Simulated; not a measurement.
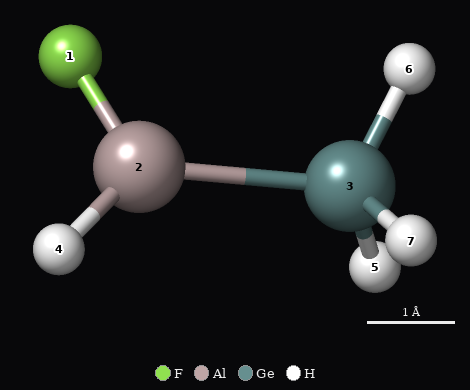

Fig. 1: The structure (ball-and-stick view, seen at a tilt; atoms are numbered from 1 in the order of the input). Sticks mark near contacts. Bond lengths as drawn: Al–F 1.68 Å, Al–Ge 2.48 Å, Al–H 1.60 Å and Ge–H 1.55 to 1.56 Å.

**Run report: AlGeH4F, frequency calculation**

AlGeH4F, computed with PBE/def2-SVP, RKS.

The geometry was optimised with PBE/def2-SVP. Figures and captions count atoms from 1; the log counts them from 0 in places.

## What the program printed
```
Functional definition: PBE
  name "PBE"
  parameter kappa = 0.804
  parameter beta = 0.06672455060314922
  exchange = pbe_x(kappa = kappa, mu = beta*pi^2/3)
  correlation = pbe_c(beta = beta)
924 factors; their error is unknown
mean field evaluation 1: about -65869.2246 eV, gradient 4.2e1 eV
mean field evaluation 2: about -65849.6201 eV, gradient 1.2e2 eV
mean field evaluation 4: about -65872.2942 eV, gradient 4.4e0 eV
mean field evaluation 8: about -65872.3243 eV, gradient 1.0e-1 eV
mean field evaluation 16: about -65872.2665 eV, gradient 3.5e-5 eV
mean field -65872.26645706 eV, -2420.7611424711 hartree, gradient 3.5e-5 eV, S^2 0.000000; 0 other end points of the search recorded, 0 dependent functions left out
the calculation of the forces begins
reference -65872.26649817 eV, -2420.7611439817 hartree; 29, 29 occupied and 55, 55 virtual orbitals, 924 factors
these checks for a lower state are left out or cut short: stability, starts, cluster_reference, orbital_swaps, neighbouring_geometries, increment
924 factors; their error is unknown
mean field -65872.26638421 eV, -2420.7611397940 hartree, gradient 1.4e-6 eV, S^2 0.000000; 0 other end points of the search recorded, 0 dependent functions left out
[... from here on the field's lines of each further geometry are left out, up to the last ...]
the calculation of the forces begins
reference -65872.26649287 eV, -2420.7611437871 hartree; 29, 29 occupied and 55, 55 virtual orbitals, 924 factors
these checks for a lower state are left out or cut short: stability, starts, cluster_reference, orbital_swaps, neighbouring_geometries, increment
924 factors; their error is unknown
mean field -65872.26645239 eV, -2420.7611422993 hartree, gradient 1.7e-6 eV, S^2 0.000000; 0 other end points of the search recorded, 0 dependent functions left out
the calculation of the forces begins
reference -65872.26649349 eV, -2420.7611438099 hartree; 29, 29 occupied and 55, 55 virtual orbitals, 924 factors
WARN: phonons: modes at or below zero, which the zero-point energy, F, S and C_V leave out: 1, the lowest at -8.54 cm⁻¹. A minimum has none, and a first-order saddle one
Total energy: -65872.26649817 eV, -2420.7611439817 hartree
Atom 0 at    -2.031372    -1.517964     0.724706 Å, force    -0.000090    -0.000106    -0.000216 eV/Å
Atom 1 at    -0.491971    -1.328462     0.066294 Å, force     0.000751    -0.001089    -0.000264 eV/Å
Atom 2 at     0.430228     0.965290    -0.065615 Å, force     0.000107     0.000710     0.000014 eV/Å
Atom 3 at     0.207305    -2.678001    -0.423105 Å, force    -0.000784     0.000517     0.000452 eV/Å
Atom 4 at     0.099692     1.617701    -1.439283 Å, force    -0.000085    -0.000054    -0.000056 eV/Å
Atom 5 at    -0.132547     1.908347     1.031610 Å, force    -0.000046    -0.000026     0.000193 eV/Å
Atom 6 at     1.979965     0.964989     0.059893 Å, force     0.000146     0.000048    -0.000123 eV/Å
Dipole moment:     0.213086     0.028285    -0.086520 e Å
Vibrations: -8.54 136.55 303.72 321.30 408.34 472.67 642.78 758.68 824.53 853.58 855.65 1888.52 2054.03 2066.54 2078.73 cm⁻¹, zero-point energy 0.847161 eV
```

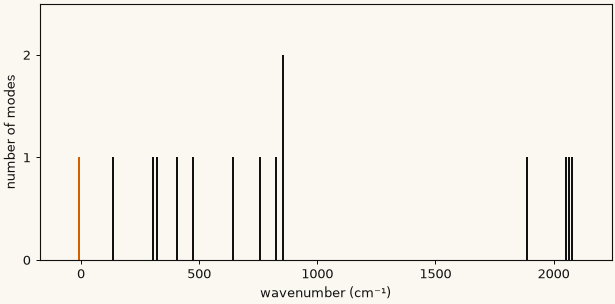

Fig. 2: Harmonic vibrational wavenumbers from the force constants; neighbouring modes closer than 9 cm⁻¹ are counted in one stick, and imaginary ones are drawn at negative wavenumbers. 15 modes from 9i to 2079 cm⁻¹, 1 imaginary beyond 8i (9i cm⁻¹): not a clean minimum; so soft a mode can be a shallow saddle, an incomplete relaxation or noise of the force constants.

This output came from the following input.

## The input
```yaml
crystal:
  periodic: [false, false, false]
  atoms:
    - {symbol: F, position_ang: [-2.031372, -1.517964, 0.724706]}
    - {symbol: Al, position_ang: [-0.491971, -1.328462, 0.066294]}
    - {symbol: Ge, position_ang: [0.430228, 0.965290, -0.065615]}
    - {symbol: H, position_ang: [0.207305, -2.678001, -0.423105]}
    - {symbol: H, position_ang: [0.099692, 1.617701, -1.439283]}
    - {symbol: H, position_ang: [-0.132547, 1.908347, 1.031610]}
    - {symbol: H, position_ang: [1.979965, 0.964989, 0.059893]}
basis:
  gaussian: {orbitals: def2-SVP}
hamiltonian: {xc: pbe}
phonons: {temperatures: {t_min: 298.15, t_max: 298.15, t_step: 1}}
```

Launched with:
```bash
dft run run.yaml --threads 1 --pin off --max-ram 3480MiB --events-out events.jsonl --progress --plain --runs-dir runs
```

## Key numbers

| quantity | value |
| --- | --- |
| outcome | converged |
| total energy | −2420.761144 hartree |
| basis functions | 84 |
| largest force | 0.001 eV/Å |
| zero-point energy | 0.031133 hartree |
| dipole moment | 1.11 D |
| wavenumbers, lowest and highest | 9i and 2079 cm⁻¹ |
| hardware | 1 thread of Arm Neoverse V1, 24 GiB of memory available, shared host |
| wall time | 63 s |
| peak memory | 0.11 GiB |
